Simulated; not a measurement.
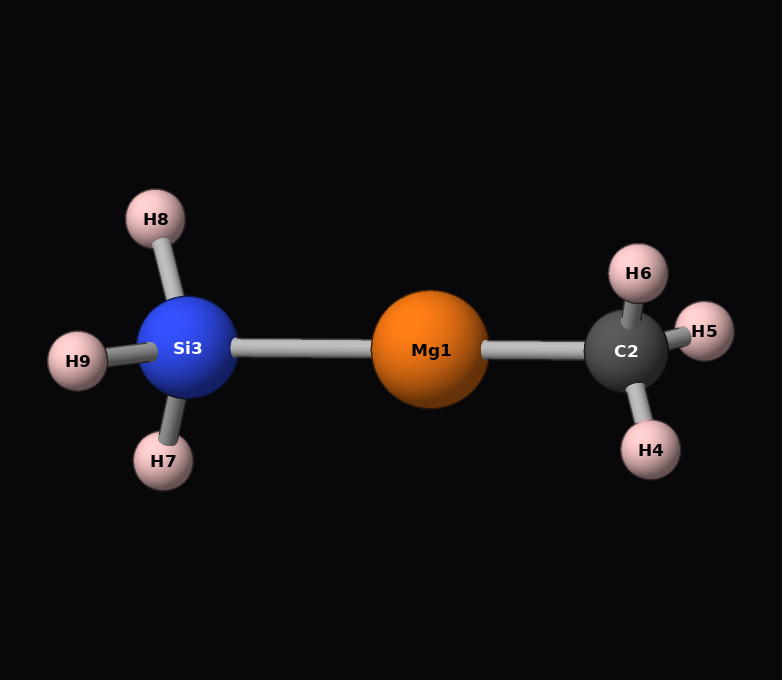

The questions are on Mulliken charges. The computed structure is the end point of a PBE0-D4/def2-TZVP optimisation. Method: RKS PBE0-D4/def2-TZVP.

List the Mulliken charges.

```csv
atom,value (e)
Mg1,0.65
C2,−0.80
Si3,−0.21
H4,0.15
H5,0.15
H6,0.15
H7,−0.02
H8,−0.02
H9,−0.02
```

Mulliken values depend strongly on the basis set and can even reverse the polarity of a bond.

Timing: the PBE0-D4/def2-TZVP relaxation behind this (9 atoms in its input) took 8.5 s on 4 threads (processor not recorded). The program was a development build.
